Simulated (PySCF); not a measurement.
C6H11FN2Si (SMILES CN[SiH2][C@H](C)/C(C#N)=C/F)

```yaml
atoms:
  - { symbol: C, position_ang: [3.1853, 0.6633, 0.7383] }
  - { symbol: N, position_ang: [1.8036, 0.2511, 0.8194] }
  - { symbol: Si, position_ang: [0.9371, -0.3528, -0.5215] }
  - { symbol: C, position_ang: [-0.8203, -0.7868, 0.1239] }
  - { symbol: C, position_ang: [-1.5388, -1.6803, -0.8748] }
  - { symbol: C, position_ang: [-1.5619, 0.4758, 0.4185] }
  - { symbol: C, position_ang: [-1.2021, 1.1134, 1.6282] }
  - { symbol: N, position_ang: [-0.8793, 1.5881, 2.6212] }
  - { symbol: C, position_ang: [-2.4844, 1.0242, -0.3750] }
  - { symbol: F, position_ang: [-3.0864, 2.1868, -0.0779] }
  - { symbol: H, position_ang: [3.6903, 0.0509, -0.0044] }
  - { symbol: H, position_ang: [3.2875, 1.7121, 0.4450] }
  - { symbol: H, position_ang: [3.6748, 0.5243, 1.7027] }
  - { symbol: H, position_ang: [1.3131, 0.7352, 1.5579] }
  - { symbol: H, position_ang: [1.6053, -1.5799, -0.9605] }
  - { symbol: H, position_ang: [0.7533, 0.5459, -1.6758] }
  - { symbol: H, position_ang: [-0.7114, -1.3314, 1.0658] }
  - { symbol: H, position_ang: [-1.5395, -1.2400, -1.8688] }
  - { symbol: H, position_ang: [-1.0297, -2.6384, -0.9373] }
  - { symbol: H, position_ang: [-2.5710, -1.8596, -0.5748] }
  - { symbol: H, position_ang: [-2.8343, 0.6148, -1.3093] }
```

Geometry: GFN2-xTB.

Method: PBE0/pcSseg-1, SCF density, gas phase, non-relativistic in PySCF 2.14.0.

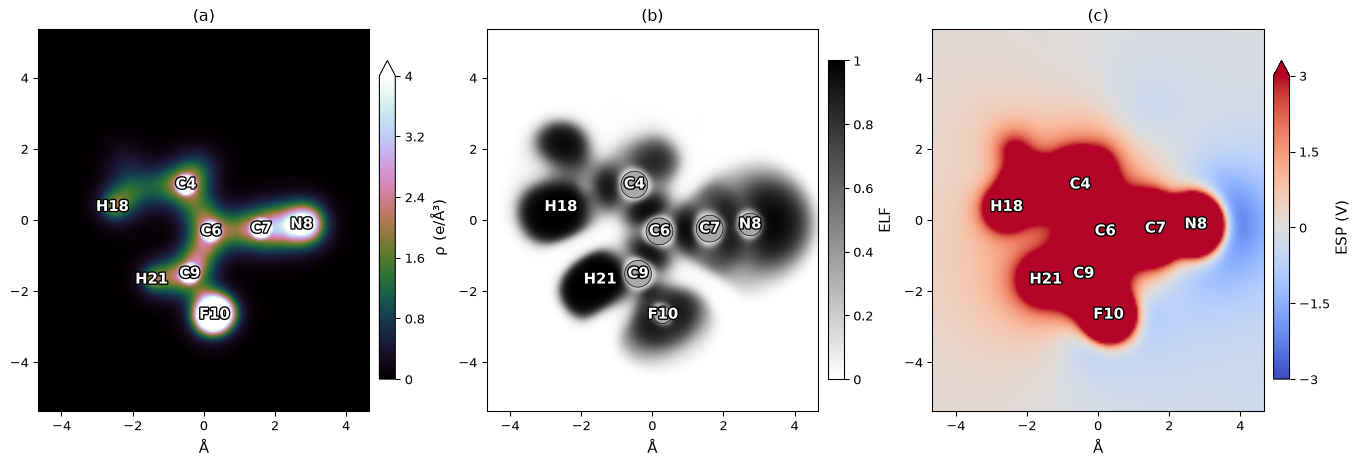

Figure 1. (a) electron density; (b) ELF; (c) electrostatic potential on the plane of atoms C4, C6 and C9. Grey discs cover the atomic cores in the ELF map.

### Interpret the plot.

The plane passes through C, N, F and H nuclei. C–N (1.15 Å): the density is about 3.5 e/Å³ at the midpoint; the ELF peaks at about 0.85 between the atoms (a multiple bond). C–C (1.33 Å): ρ at the midpoint is about 2.3 e/Å³; the ELF peaks at about 0.95 between the atoms (a multiple bond). C–F (1.34 Å): the density is about 2.3 e/Å³ at the midpoint; the ELF peaks at about 0.85 between the atoms; a polar covalent bond. C–C (1.41 Å): ρ is about 1.9 e/Å³ halfway; the ELF peaks at about 0.95 between the atoms; a covalent bond. The ELF also peaks beside F10 and N8, away from the bonds: lone-pair regions. In this plane, outside the dense part of the molecule, the potential is most negative (−2.1 V) near N8.

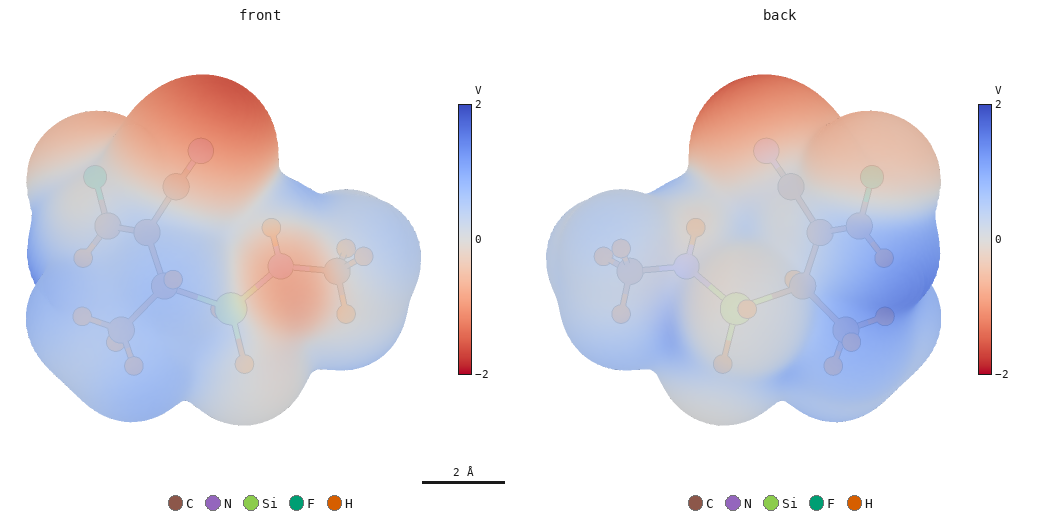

Figure 2. The molecular electrostatic potential painted on the density surface at 0.001 e/bohr³, seen from the front and from behind; the colour scale runs from red (negative) to blue (positive).

### Where is the surface potential most negative and most positive?

The most negative region (about −1.5 V) lies over N8, the most positive (about +1.4 V) over H21. N8 is a likely acceptor of a hydrogen bond.

### How polar is the molecule by this calculation?

Its dipole moment is 3.80 D.

Timing: the PBE0/pcSseg-1 NMR shielding run behind this (21 atoms in its input) took 32 s of wall time on one thread of AMD EPYC 9R45, with a peak memory of 1 GiB. The host was shared, so the time is rough.
